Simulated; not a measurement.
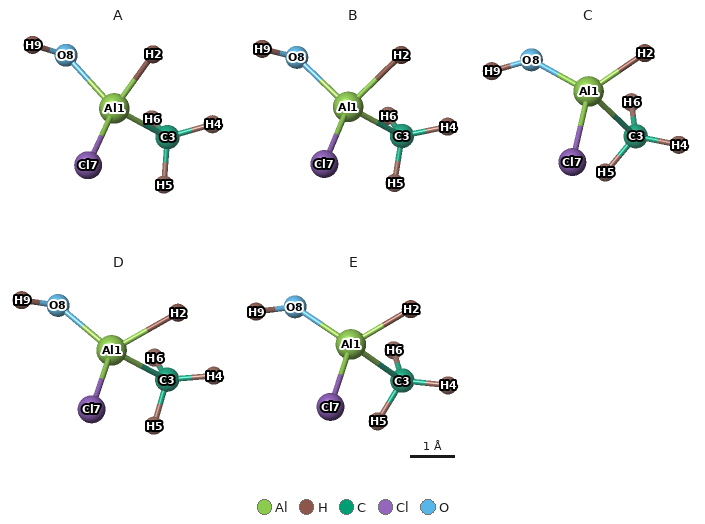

5 geometries from one relaxation of CH₅AlClO (multiplicity 2), in shuffled order. The picture is a ball-and-stick view, seen from a free direction.

The run was meant to prepare an end point of a later path (reaction) calculation, from a guessed geometry; whether the relaxed structure still is that end point isn't judged here.

Computed with UKS PBE0-D4/def2-SVP. (collinear spin; force threshold 0.03 eV/Å; at most 50 steps)

Q: Order the frames from highest to lowest energy.

A: A, B, D, E, C. They are steps 0, 2, 4, 7, 14, at +0.395 eV, +0.223 eV, +0.138 eV, +0.030 eV relative to the last. H9 moves most after the best rigid fit: 0.82 Å. By element the largest moves are H 0.82 Å, Al 0.49 Å, Cl 0.34 Å, O 0.16 Å, C 0.07 Å. Near-neighbour distances that change, for instance: Al1–C3 1.994 → 2.299 Å, Al1–O8 1.732 → 1.706 Å, Al1–H2 1.603 → 1.592 Å, C3–H5 1.102 → 1.096 Å. Bond angles that change, for instance: H2–Al1–O8 83.1° → 117.2°, C3–Al1–Cl7 119.1° → 101.5°, C3–Al1–O8 116.1° → 102.5°. After 14 geometry steps the energy has fallen by 0.395 eV. Largest force component: 1.3 eV/Å at the start, 0.029 eV/Å at the end.

Cost: the PBE0-D4/def2-SVP relaxation behind this (9 atoms in its input) needed 46 s on 4 threads of Arm Neoverse N1, with a peak memory of 0.25 GiB. Command: `dft run input.yaml --threads 4 --pin off --max-ram 5120MiB --backend cpu --events-out ev --progress --plain --runs-dir out`. The host was shared with other jobs. The program was a development build.
